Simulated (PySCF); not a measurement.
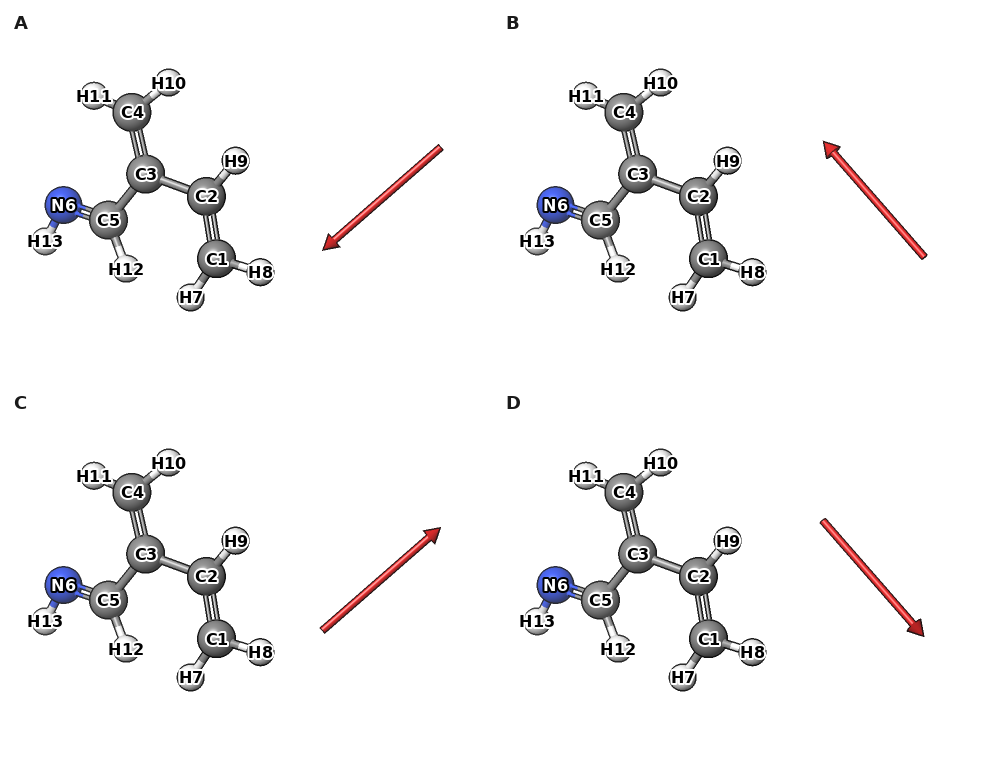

The same molecule four times, each with an arrow. Geometry: a distorted geometry made from a computed GFN2-xTB structure, not a minimum. Properties computed with PBE0/pcSseg-1, gas phase (PySCF 2.14.0).

> Which arrow points along the dipole moment, from the negative to the positive end?

D. The dipole moment is 1.68 D; it points from the side of H11 to the side of H8 (the outermost atoms at the two ends).

The PBE0/pcSseg-1 NMR shielding run behind this (13 atoms in its input) took 13 s on one thread (processor not recorded).
